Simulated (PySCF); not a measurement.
# C3H6F2Si: core binding energies at several levels of theory, part 4 of 4

PySCF 2.14.0. Atoms count from 0. Earlier steps stand in the parts before.

**9. Core-electron binding energies: SCAN, X2C**

Job settings and geometry (Å):

```
{"job": {"kind": "xps", "basis": "def2-TZVP"}, "charge": 0, "multiplicity": 1}
F     -1.168566    -0.647517     1.483033
C     -1.482882    -0.259275     0.217887
F     -2.096213    -1.298020    -0.390157
C     -0.245428     0.130914    -0.522702
C      0.762242     1.046704     0.188608
Si     1.416337    -0.656128    -0.183903
H     -2.218572     0.562570     0.304552
H     -0.459755     0.384270    -1.567622
H      0.536649     1.253984     1.241250
H      1.112479     1.929160    -0.356192
H      1.571053    -1.630165     0.919684
H      2.316005    -0.843443    -1.347799
```

With the program's defaults for keys left out, this is: delta-SCF UKS SCAN, def2-TZVP on the ionised atom, pcseg-1 elsewhere, spin-free X2C.

The program printed:

```text
ground state, core basis on atom 0 (F), 135 functions
  cycle   1  E = -607.60256116  |g| = 7.55e-01
  cycle   2  E = -607.41648071  |g| = 1.24e+00
  cycle   3  E = -607.70692855  |g| = 7.40e-02
  cycle   4  E = -607.70764867  |g| = 5.19e-02
  cycle   5  E = -607.70807246  |g| = 9.60e-03
  cycle   6  E = -607.70809169  |g| = 2.50e-03
  cycle   7  E = -607.70809387  |g| = 1.39e-03
  cycle   8  E = -607.70809281  |g| = 2.04e-04
  E(ground) = -607.74012044 Eh
hole in F 1s of atom 0
  cycle   1  E = -581.34655649  |g| = 2.46e+00
  cycle   2  E = -580.71798988  |g| = 2.13e+00
  cycle   3  E = -581.94736257  |g| = 7.32e-01
  cycle   4  E = -582.16414433  |g| = 3.36e-01
  cycle   5  E = -582.20460203  |g| = 1.17e-01
  cycle   6  E = -582.20832978  |g| = 4.80e-02
  cycle   7  E = -582.20916381  |g| = 9.27e-03
  cycle   8  E = -582.20920128  |g| = 4.06e-03
  cycle   9  E = -582.20921094  |g| = 4.87e-04
  E(ion) = -582.24811492 Eh   <S^2> = 0.7564   hole on atom = 1.000   binding energy = 693.673 eV
ground state, core basis on atom 1 (C), 135 functions
  cycle   1  E = -607.67536763  |g| = 8.73e-02
  cycle   2  E = -607.67299238  |g| = 1.49e-01
  cycle   3  E = -607.67647887  |g| = 8.95e-03
  cycle   4  E = -607.67649723  |g| = 2.97e-03
  cycle   5  E = -607.67650083  |g| = 8.18e-04
  cycle   6  E = -607.67650042  |g| = 2.57e-04
  E(ground) = -607.70609884 Eh
hole in C 1s of atom 1
  cycle   1  E = -596.27455026  |g| = 1.47e+00
  cycle   2  E = -590.42999906  |g| = 3.16e+00
  cycle   3  E = -596.43389060  |g| = 8.84e-01
  cycle   4  E = -596.69387482  |g| = 5.56e-01
  cycle   5  E = -596.79853000  |g| = 1.35e-01
  cycle   6  E = -596.80412066  |g| = 6.06e-02
  cycle   7  E = -596.80583876  |g| = 1.73e-02
  cycle   8  E = -596.80594693  |g| = 6.82e-03
  cycle   9  E = -596.80596578  |g| = 3.35e-03
  cycle  10  E = -596.80597066  |g| = 1.36e-03
  cycle  11  E = -596.80597360  |g| = 4.63e-04
  E(ion) = -596.83733416 Eh   <S^2> = 0.7700   hole on atom = 1.000   binding energy = 295.754 eV
ground state, core basis on atom 2 (F), 135 functions
  cycle   1  E = -607.70862002  |g| = 5.63e-02
  cycle   2  E = -607.70807993  |g| = 7.85e-02
  cycle   3  E = -607.70892223  |g| = 1.39e-02
  cycle   4  E = -607.70894846  |g| = 4.44e-03
  cycle   5  E = -607.70895437  |g| = 6.54e-04
  cycle   6  E = -607.70895458  |g| = 2.49e-04
  E(ground) = -607.74092504 Eh
hole in F 1s of atom 2
  cycle   1  E = -581.34885792  |g| = 2.46e+00
  cycle   2  E = -580.34927680  |g| = 2.24e+00
  cycle   3  E = -581.76001553  |g| = 9.36e-01
  cycle   4  E = -582.16209706  |g| = 3.48e-01
  cycle   5  E = -582.20383671  |g| = 1.46e-01
  cycle   6  E = -582.21078693  |g| = 5.44e-02
  cycle   7  E = -582.21182139  |g| = 1.29e-02
  cycle   8  E = -582.21189784  |g| = 4.63e-03
  cycle   9  E = -582.21190942  |g| = 1.22e-03
  cycle  10  E = -582.21191037  |g| = 5.58e-04
  cycle  11  E = -582.21190986  |g| = 2.04e-04
  E(ion) = -582.25101166 Eh   <S^2> = 0.7566   hole on atom = 1.000   binding energy = 693.616 eV
ground state, core basis on atom 3 (C), 135 functions
  cycle   1  E = -607.67149497  |g| = 7.37e-02
  cycle   2  E = -607.66982882  |g| = 1.26e-01
  cycle   3  E = -607.67230828  |g| = 7.46e-03
  cycle   4  E = -607.67231763  |g| = 2.94e-03
  cycle   5  E = -607.67232038  |g| = 6.31e-04
  cycle   6  E = -607.67231983  |g| = 2.80e-04
  E(ground) = -607.70324169 Eh
hole in C 1s of atom 3
  cycle   1  E = -596.41113939  |g| = 1.48e+00
  cycle   2  E = -595.48735619  |g| = 1.88e+00
  cycle   3  E = -596.88802740  |g| = 4.63e-01
  cycle   4  E = -596.95728097  |g| = 2.52e-01
  cycle   5  E = -596.97637660  |g| = 5.76e-02
  cycle   6  E = -596.97770974  |g| = 8.07e-03
  cycle   7  E = -596.97775076  |g| = 4.43e-03
  cycle   8  E = -596.97776709  |g| = 2.80e-03
  cycle   9  E = -596.97777221  |g| = 1.18e-03
  cycle  10  E = -596.97777344  |g| = 6.10e-04
  cycle  11  E = -596.97777440  |g| = 2.59e-04
  E(ion) = -597.00791198 Eh   <S^2> = 0.7715   hole on atom = 1.000   binding energy = 291.035 eV
ground state, core basis on atom 4 (C), 135 functions
  cycle   1  E = -607.67111104  |g| = 1.84e-02
  cycle   2  E = -607.67104969  |g| = 2.36e-02
  cycle   3  E = -607.67118701  |g| = 3.28e-03
  cycle   4  E = -607.67118742  |g| = 2.29e-03
  cycle   5  E = -607.67118940  |g| = 4.15e-04
  E(ground) = -607.70187072 Eh
hole in C 1s of atom 4
  cycle   1  E = -596.41701015  |g| = 1.48e+00
  cycle   2  E = -595.66435193  |g| = 1.74e+00
  cycle   3  E = -596.90355341  |g| = 4.18e-01
  cycle   4  E = -596.97170960  |g| = 1.77e-01
  cycle   5  E = -596.98060887  |g| = 7.04e-02
  cycle   6  E = -596.98227628  |g| = 1.47e-02
  cycle   7  E = -596.98237032  |g| = 4.53e-03
  cycle   8  E = -596.98238351  |g| = 2.72e-03
  cycle   9  E = -596.98238746  |g| = 1.39e-03
  cycle  10  E = -596.98238835  |g| = 4.95e-04
  E(ion) = -597.01196649 Eh   <S^2> = 0.7700   hole on atom = 1.000   binding energy = 290.887 eV
ground state, core basis on atom 5 (Si), 137 functions
  cycle   1  E = -607.69668401  |g| = 4.15e-02
  cycle   2  E = -607.69661357  |g| = 3.46e-02
  cycle   3  E = -607.69681901  |g| = 1.34e-02
  cycle   4  E = -607.69686881  |g| = 2.10e-03
  cycle   5  E = -607.69687051  |g| = 7.66e-04
  cycle   6  E = -607.69686976  |g| = 2.82e-04
  E(ground) = -607.68639648 Eh
hole in Si 1s of atom 5
  cycle   1  E = -538.74551477  |g| = 2.95e+00
  cycle   2  E = -538.79419747  |g| = 1.71e+00
  cycle   3  E = -539.34457098  |g| = 6.89e-01
  cycle   4  E = -539.64637414  |g| = 2.57e-01
  cycle   5  E = -539.67727043  |g| = 1.37e-01
  cycle   6  E = -539.68678571  |g| = 2.29e-02
  cycle   7  E = -539.68690939  |g| = 1.21e-02
  cycle   8  E = -539.68696746  |g| = 2.85e-03
  cycle   9  E = -539.68697040  |g| = 9.39e-04
  cycle  10  E = -539.68697093  |g| = 5.34e-04
  cycle  11  E = -539.68697179  |g| = 3.43e-04
  E(ion) = -539.68466134 Eh   <S^2> = 0.7529   hole on atom = 1.000   binding energy = 1850.421 eV
hole in Si 2p of atom 5
  cycle   1  E = -603.41878418  |g| = 1.18e+00
  cycle   2  E = -603.24677353  |g| = 1.04e+00
  cycle   3  E = -603.66049880  |g| = 3.37e-01
  cycle   4  E = -603.72767230  |g| = 1.39e-01
  cycle   5  E = -603.73719131  |g| = 5.65e-02
  cycle   6  E = -603.73865058  |g| = 1.40e-02
  cycle   7  E = -603.73871508  |g| = 4.01e-03
  cycle   8  E = -603.73872119  |g| = 1.13e-03
  cycle   9  E = -603.73872220  |g| = 4.14e-04
  E(ion) = -603.74091777 Eh   <S^2> = 0.7514   hole on atom = 1.003   binding energy = 107.362 eV
  2p3/2 = 107.136 eV   2p1/2 = 107.747 eV
```

Run time: 45 s. Hardware: 1 thread of Arm Neoverse V1, shared host; peak memory 0.46 GiB.

Binding energies by hole, beside the orbital energy of the ground state; the difference holds orbital relaxation and, for a density functional, its self-interaction error:

| hole | stands for | environment | ΔSCF (eV; 2p as the shell's mean) | −ε (eV) | ⟨S²⟩ |
| --- | --- | --- | --- | --- | --- |
| F1s on F0 | F0 | fluorine of a CF2 group | 693.67 | 667.0 | 0.756 |
| C1s on C1 | C1 | sp3 CH bonded to 2 F | 295.75 | 277.9 | 0.770 |
| F1s on F2 | F2 | fluorine of a CF2 group | 693.62 | 666.9 | 0.757 |
| C1s on C3 | C3 | three-membered-ring carbon | 291.03 | 274.1 | 0.771 |
| C1s on C4 | C4 | three-membered-ring carbon | 290.89 | 273.9 | 0.770 |
| Si1s on Si5 | Si5 | silicon bonded to 2 C, 2 H, in a 3-membered ring | 1850.42 | 1794.5 | 0.753 |
| Si2p on Si5 | Si5 | silicon bonded to 2 C, 2 H, in a 3-membered ring | 107.34 | 96.5 | 0.751 |

With the spin-orbit splitting: Si5 2p3/2 107.14, 2p1/2 107.75 eV. The table gives each 2p level as the mean over the whole 2p shell (two parts 2p3/2, one part 2p1/2), which differs a little from the single hole in the log.

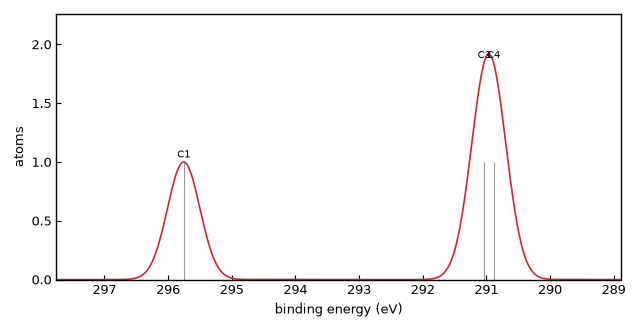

The C1s photoelectron lines, weighted by the number of atoms. Lines are broadened to a width of 0.60 eV (Gaussian).

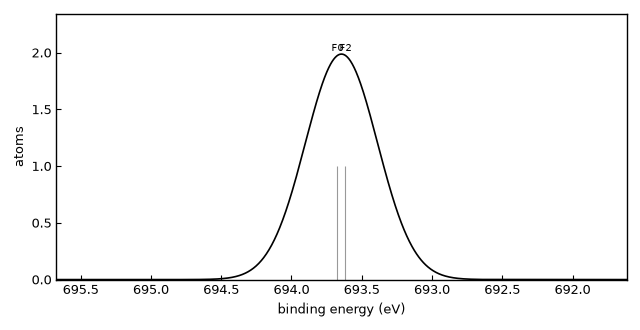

The F1s photoelectron lines, weighted by the number of atoms. Lines are broadened to a width of 0.60 eV (Gaussian).

**10. Core-electron binding energies: SCAN, non-relativistic**

The job, as its differences from that of step 9:

```diff
@@ -1,2 +1,2 @@
-{"job": {"kind": "xps", "basis": "def2-TZVP"}, "charge": 0, "multiplicity": 1}
+{"job": {"kind": "xps", "x2c": false}, "charge": 0, "multiplicity": 1}
 F     -1.168566    -0.647517     1.483033
```

Level: delta-SCF UKS SCAN, pcX-2 on the ionised atom, pcseg-1 elsewhere, non-relativistic.

The program printed:

```text
ground state, core basis on atom 0 (F), 149 functions
  cycle   1  E = -606.84490362  |g| = 7.55e-01
  cycle   2  E = -606.66201649  |g| = 1.24e+00
  cycle   3  E = -606.94794275  |g| = 7.52e-02
  cycle   4  E = -606.94860241  |g| = 5.61e-02
  cycle   5  E = -606.94908952  |g| = 1.04e-02
  cycle   6  E = -606.94911016  |g| = 2.58e-03
  cycle   7  E = -606.94911077  |g| = 1.53e-03
  cycle   8  E = -606.94911262  |g| = 1.97e-04
  E(ground) = -606.98146782 Eh
hole in F 1s of atom 0
  cycle   1  E = -580.61294199  |g| = 2.58e+00
  cycle   2  E = -579.95129269  |g| = 2.39e+00
  cycle   3  E = -581.27064067  |g| = 6.90e-01
  cycle   4  E = -581.44161274  |g| = 3.75e-01
  cycle   5  E = -581.49616549  |g| = 1.09e-01
  cycle   6  E = -581.49926308  |g| = 4.79e-02
  cycle   7  E = -581.50009015  |g| = 9.74e-03
  cycle   8  E = -581.50012776  |g| = 4.57e-03
  cycle   9  E = -581.50013961  |g| = 5.74e-04
  cycle  10  E = -581.50014017  |g| = 2.32e-04
  E(ion) = -581.53919345 Eh   <S^2> = 0.7570   hole on atom = 1.000   binding energy = 692.320 eV
ground state, core basis on atom 1 (C), 149 functions
  cycle   1  E = -606.91627691  |g| = 9.24e-02
  cycle   2  E = -606.91400520  |g| = 1.46e-01
  cycle   3  E = -606.91731357  |g| = 1.28e-02
  cycle   4  E = -606.91733656  |g| = 6.95e-03
  cycle   5  E = -606.91734634  |g| = 1.14e-03
  cycle   6  E = -606.91734687  |g| = 3.02e-04
  E(ground) = -606.94671349 Eh
hole in C 1s of atom 1
  cycle   1  E = -595.51533827  |g| = 1.50e+00
  cycle   2  E = -589.50996067  |g| = 3.38e+00
  cycle   3  E = -595.72801163  |g| = 8.49e-01
  cycle   4  E = -595.95564718  |g| = 5.54e-01
  cycle   5  E = -596.05329925  |g| = 1.39e-01
  cycle   6  E = -596.06002174  |g| = 5.30e-02
  cycle   7  E = -596.06128171  |g| = 1.73e-02
  cycle   8  E = -596.06137970  |g| = 8.14e-03
  cycle   9  E = -596.06140471  |g| = 3.27e-03
  cycle  10  E = -596.06140846  |g| = 1.31e-03
  cycle  11  E = -596.06141015  |g| = 4.64e-04
  E(ion) = -596.09293681 Eh   <S^2> = 0.7714   hole on atom = 1.000   binding energy = 295.346 eV
ground state, core basis on atom 2 (F), 149 functions
  cycle   1  E = -606.94984102  |g| = 6.19e-02
  cycle   2  E = -606.94960561  |g| = 5.19e-02
  cycle   3  E = -606.94985395  |g| = 3.13e-02
  cycle   4  E = -606.94998657  |g| = 4.23e-03
  cycle   5  E = -606.94998757  |g| = 7.50e-04
  cycle   6  E = -606.94999019  |g| = 2.67e-04
  E(ground) = -606.98233546 Eh
hole in F 1s of atom 2
  cycle   1  E = -580.61500428  |g| = 2.57e+00
  cycle   2  E = -579.58548233  |g| = 2.50e+00
  cycle   3  E = -581.09831402  |g| = 8.90e-01
  cycle   4  E = -581.43794153  |g| = 3.89e-01
  cycle   5  E = -581.49551119  |g| = 1.39e-01
  cycle   6  E = -581.50171236  |g| = 5.31e-02
  cycle   7  E = -581.50269813  |g| = 1.31e-02
  cycle   8  E = -581.50277522  |g| = 5.08e-03
  cycle   9  E = -581.50278929  |g| = 1.31e-03
  cycle  10  E = -581.50278940  |g| = 5.94e-04
  cycle  11  E = -581.50279188  |g| = 2.22e-04
  E(ion) = -581.54208008 Eh   <S^2> = 0.7573   hole on atom = 1.000   binding energy = 692.265 eV
ground state, core basis on atom 3 (C), 149 functions
  cycle   1  E = -606.91108480  |g| = 8.52e-02
  cycle   2  E = -606.90933033  |g| = 1.30e-01
  cycle   3  E = -606.91193532  |g| = 1.32e-02
  cycle   4  E = -606.91195280  |g| = 8.05e-03
  cycle   5  E = -606.91196731  |g| = 9.95e-04
  cycle   6  E = -606.91196985  |g| = 3.00e-04
  E(ground) = -606.94272004 Eh
hole in C 1s of atom 3
  cycle   1  E = -595.65367561  |g| = 1.52e+00
  cycle   2  E = -594.68145529  |g| = 2.04e+00
  cycle   3  E = -596.17329312  |g| = 4.04e-01
  cycle   4  E = -596.21538816  |g| = 2.59e-01
  cycle   5  E = -596.23531945  |g| = 6.15e-02
  cycle   6  E = -596.23666239  |g| = 8.42e-03
  cycle   7  E = -596.23669947  |g| = 6.02e-03
  cycle   8  E = -596.23672140  |g| = 2.51e-03
  cycle   9  E = -596.23672490  |g| = 1.55e-03
  cycle  10  E = -596.23672705  |g| = 6.73e-04
  cycle  11  E = -596.23672835  |g| = 2.68e-04
  E(ion) = -596.26694930 Eh   <S^2> = 0.7732   hole on atom = 1.000   binding energy = 290.503 eV
ground state, core basis on atom 4 (C), 149 functions
  cycle   1  E = -606.91099266  |g| = 4.02e-02
  cycle   2  E = -606.91093769  |g| = 2.21e-02
  cycle   3  E = -606.91097099  |g| = 1.84e-02
  cycle   4  E = -606.91105274  |g| = 3.27e-03
  cycle   5  E = -606.91105431  |g| = 4.56e-04
  E(ground) = -606.94148384 Eh
hole in C 1s of atom 4
  cycle   1  E = -595.65980715  |g| = 1.51e+00
  cycle   2  E = -594.85454889  |g| = 1.91e+00
  cycle   3  E = -596.18966100  |g| = 3.56e-01
  cycle   4  E = -596.23061426  |g| = 1.83e-01
  cycle   5  E = -596.24008612  |g| = 7.06e-02
  cycle   6  E = -596.24165854  |g| = 1.51e-02
  cycle   7  E = -596.24174193  |g| = 7.05e-03
  cycle   8  E = -596.24176537  |g| = 2.64e-03
  cycle   9  E = -596.24176755  |g| = 1.46e-03
  cycle  10  E = -596.24176967  |g| = 6.22e-04
  cycle  11  E = -596.24177046  |g| = 2.55e-04
  E(ion) = -596.27138578 Eh   <S^2> = 0.7717   hole on atom = 1.000   binding energy = 290.348 eV
ground state, core basis on atom 5 (Si), 160 functions
  cycle   1  E = -606.94752884  |g| = 2.59e-02
  cycle   2  E = -606.94748881  |g| = 2.03e-02
  cycle   3  E = -606.94756864  |g| = 1.09e-02
  cycle   4  E = -606.94760130  |g| = 3.11e-03
  cycle   5  E = -606.94760393  |g| = 6.89e-04
  cycle   6  E = -606.94760622  |g| = 1.70e-04
  E(ground) = -606.93770845 Eh
hole in Si 1s of atom 5
  cycle   1  E = -538.18365963  |g| = 4.32e+00
  cycle   2  E = -538.24886319  |g| = 2.14e+00
  cycle   3  E = -538.79088991  |g| = 8.28e-01
  cycle   4  E = -539.14941217  |g| = 3.82e-01
  cycle   5  E = -539.22622829  |g| = 1.65e-01
  cycle   6  E = -539.23914203  |g| = 4.22e-02
  cycle   7  E = -539.23959572  |g| = 2.09e-02
  cycle   8  E = -539.23975123  |g| = 5.48e-03
  cycle   9  E = -539.23976305  |g| = 1.64e-03
  cycle  10  E = -539.23976434  |g| = 5.83e-04
  cycle  11  E = -539.23976487  |g| = 4.12e-04
  E(ion) = -539.23692675 Eh   <S^2> = 0.7532   hole on atom = 1.000   binding energy = 1842.232 eV
hole in Si 2p of atom 5
  cycle   1  E = -602.67339785  |g| = 1.23e+00
  cycle   2  E = -602.49690724  |g| = 1.13e+00
  cycle   3  E = -602.93036914  |g| = 3.21e-01
  cycle   4  E = -602.98596747  |g| = 1.50e-01
  cycle   5  E = -602.99694279  |g| = 6.20e-02
  cycle   6  E = -602.99869026  |g| = 1.40e-02
  cycle   7  E = -602.99874253  |g| = 6.52e-03
  cycle   8  E = -602.99875720  |g| = 1.60e-03
  cycle   9  E = -602.99875700  |g| = 4.35e-04
  E(ion) = -603.00010094 Eh   <S^2> = 0.7517   hole on atom = 1.002   binding energy = 107.148 eV
  2p3/2 = 106.923 eV   2p1/2 = 107.539 eV
```

Wall time 48 s (1 thread of Arm Neoverse V1, shared host); peak memory 0.55 GiB.

The holes in one table. −ε is the ground-state orbital energy:

```csv
hole,stands for,environment,ΔSCF (eV; 2p as the shell's mean),−ε (eV),⟨S²⟩
F1s on F0,F0,fluorine of a CF2 group,692.32,666.3,0.757
C1s on C1,C1,sp3 CH bonded to 2 F,295.35,277.9,0.771
F1s on F2,F2,fluorine of a CF2 group,692.26,666.3,0.757
C1s on C3,C3,three-membered-ring carbon,290.50,274.0,0.773
C1s on C4,C4,three-membered-ring carbon,290.35,273.8,0.772
Si1s on Si5,Si5,"silicon bonded to 2 C, 2 H, in a 3-membered ring",1842.23,1789.4,0.753
Si2p on Si5,Si5,"silicon bonded to 2 C, 2 H, in a 3-membered ring",107.13,96.4,0.752
```

With the spin-orbit splitting: Si5 2p3/2 106.92, 2p1/2 107.54 eV. The table gives each 2p level as the mean over the whole 2p shell (two parts 2p3/2, one part 2p1/2), which differs a little from the single hole in the log.

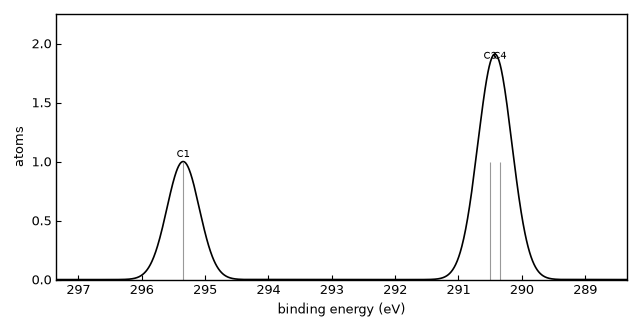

The C1s photoelectron lines, weighted by the number of atoms. Lines are broadened to a width of 0.60 eV (Gaussian).

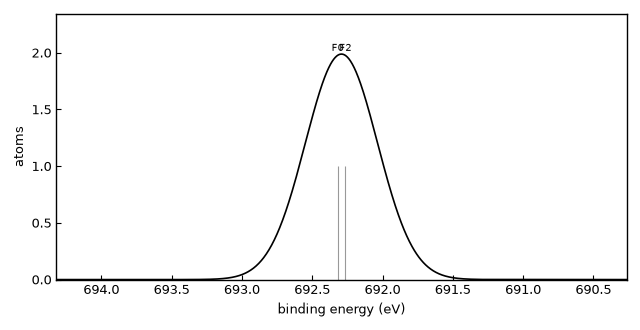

The F1s photoelectron lines, weighted by the number of atoms. Lines are broadened to a width of 0.60 eV (Gaussian).

**11. What came out**

The summary covers parts 1 to 4.

| quantity | value |
| --- | --- |
| point group | C1 |
| rotational constants (main isotopes) | 4.99, 1.93, 1.84 GHz |
| C1s binding energies, SCAN/pcX-2 | C1 295.44, C3 290.61, C4 290.45 eV |
| F1s binding energies, SCAN/pcX-2 | F0 692.96, F2 692.90 eV |
| Si1s binding energies, SCAN/pcX-2 | Si5 1846.58 eV |
| Si2p binding energies, SCAN/pcX-2 | Si5 107.08 eV |
| C1s binding energies, B3LYP/pcX-2 | C1 295.53, C3 290.63, C4 290.49 eV |
| F1s binding energies, B3LYP/pcX-2 | F0 692.63, F2 692.59 eV |
| Si1s binding energies, B3LYP/pcX-2 | Si5 1845.23 eV |
| Si2p binding energies, B3LYP/pcX-2 | Si5 107.06 eV |
| C1s binding energies, PBE0/pcX-2 | C1 294.98, C3 290.17, C4 290.01 eV |
| F1s binding energies, PBE0/pcX-2 | F0 692.06, F2 692.02 eV |
| Si1s binding energies, PBE0/pcX-2 | Si5 1844.39 eV |
| Si2p binding energies, PBE0/pcX-2 | Si5 106.73 eV |
| C1s binding energies, PBE/pcX-2 | C1 294.34, C3 289.80, C4 289.65 eV |
| F1s binding energies, PBE/pcX-2 | F0 691.75, F2 691.71 eV |
| Si1s binding energies, PBE/pcX-2 | Si5 1843.23 eV |
| Si2p binding energies, PBE/pcX-2 | Si5 106.39 eV |
| C1s binding energies, HF/pcX-2 | C1 295.83, C3 290.28, C4 290.14 eV |
| F1s binding energies, HF/pcX-2 | F0 692.17, F2 692.13 eV |
| Si1s binding energies, HF/pcX-2 | Si5 1847.45 eV |
| Si2p binding energies, HF/pcX-2 | Si5 106.53 eV |
| C1s binding energies, SCAN/pcX-1 | C1 295.45, C3 290.60, C4 290.45 eV |
| F1s binding energies, SCAN/pcX-1 | F0 693.13, F2 693.04 eV |
| Si1s binding energies, SCAN/pcX-1 | Si5 1846.65 eV |
| Si2p binding energies, SCAN/pcX-1 | Si5 107.25 eV |
| C1s binding energies, SCAN/def2-TZVP | C1 295.75, C3 291.03, C4 290.89 eV |
| F1s binding energies, SCAN/def2-TZVP | F0 693.67, F2 693.62 eV |
| Si1s binding energies, SCAN/def2-TZVP | Si5 1850.42 eV |
| Si2p binding energies, SCAN/def2-TZVP | Si5 107.34 eV |
| C1s binding energies, SCAN/pcX-2, non-relativistic | C1 295.35, C3 290.50, C4 290.35 eV |
| F1s binding energies, SCAN/pcX-2, non-relativistic | F0 692.32, F2 692.26 eV |
| Si1s binding energies, SCAN/pcX-2, non-relativistic | Si5 1842.23 eV |
| Si2p binding energies, SCAN/pcX-2, non-relativistic | Si5 107.13 eV |

What this shows: Single values in the summary come from the first sound run of each kind (SCAN/pcX-2), which need not be the best level. The start of the PBE0/def2-SVP relaxation was shaken at random by about 0.01 Å, so part of the energy gained, and of the first lengths quoted, undoes that. The optimisation took 11 steps and gained 0.123 eV; among the close pairs (by a distance rule), C1–C3 changed most, from 1.532 to 1.494 Å. No frequency check was run at this level, so the end point may be a saddle. At PBE0/pcX-2: the F1s levels computed lie within 0.04 eV of one another, too close to rank. At PBE/pcX-2: The C1s levels kept as sound span 4.69 eV, from C4 (three-membered-ring carbon) up to C1 (sp3 CH bonded to 2 F). At PBE/pcX-2: the F1s levels computed lie within 0.04 eV of one another, too close to rank. At SCAN/pcX-1: The F1s levels kept as sound span 0.08 eV, from F2 (fluorine of a CF2 group) up to F0 (fluorine of a CF2 group). At SCAN/def2-TZVP: the F1s levels computed lie within 0.06 eV of one another, too close to rank. At SCAN/pcX-2, non-relativistic: C1 (sp3 CH bonded to 2 F) binds its C1s electron 5.00 eV more tightly than C4 (three-membered-ring carbon).
